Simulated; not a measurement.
# Phonon dispersion of SbAs

SbAs (space group Pm3̄m, No. 221), a = 3.525 Å. The plot shows phonons computed with PBEsol by density-functional perturbation theory on 4 × 4 × 4 wavevectors, at the computed lattice constants.

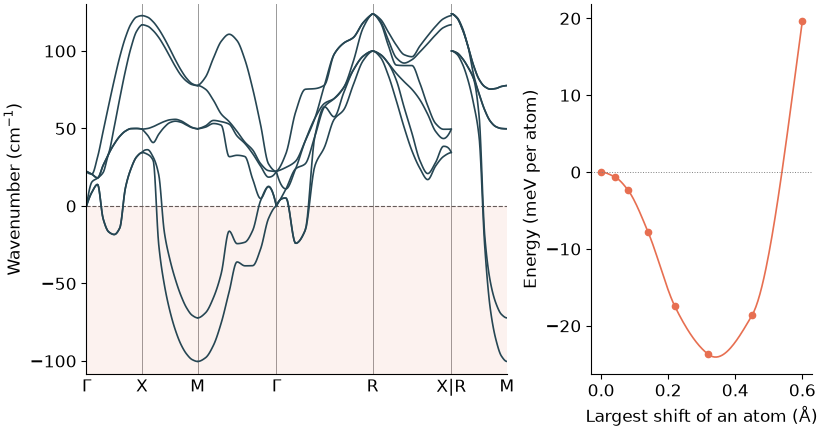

Imaginary frequencies are drawn below zero, as usual. Two branches dip below zero; the softest mode has 100i cm⁻¹, at M. A static lattice of this kind isn't a minimum of the energy with PBEsol: displacing the atoms along the softest mode lowers it. In it As has 100 % of the kinetic energy. The right-hand panel shows the energy as the atoms are moved along this pattern in the fixed cell: it falls to −23.7 meV per atom at a shift of about 0.32 Å and then rises again, one side of a double well. Interpolated over the whole Brillouin zone, roughly 17 % of the modes are imaginary. Vibrations at finite temperature, which this calculation leaves out, can still hold such a structure together.

The structure was drawn up for calculations; no measured crystal of this kind stands behind it.

The run (DFPT phonons, PBEsol, SbAs, 2 atoms, k-mesh 12×12×12, cutoff 420 eV, q-mesh 4×4×4) took 7.6 min on 4 threads of Intel Xeon 6975P-C (Granite Rapids), shared host.
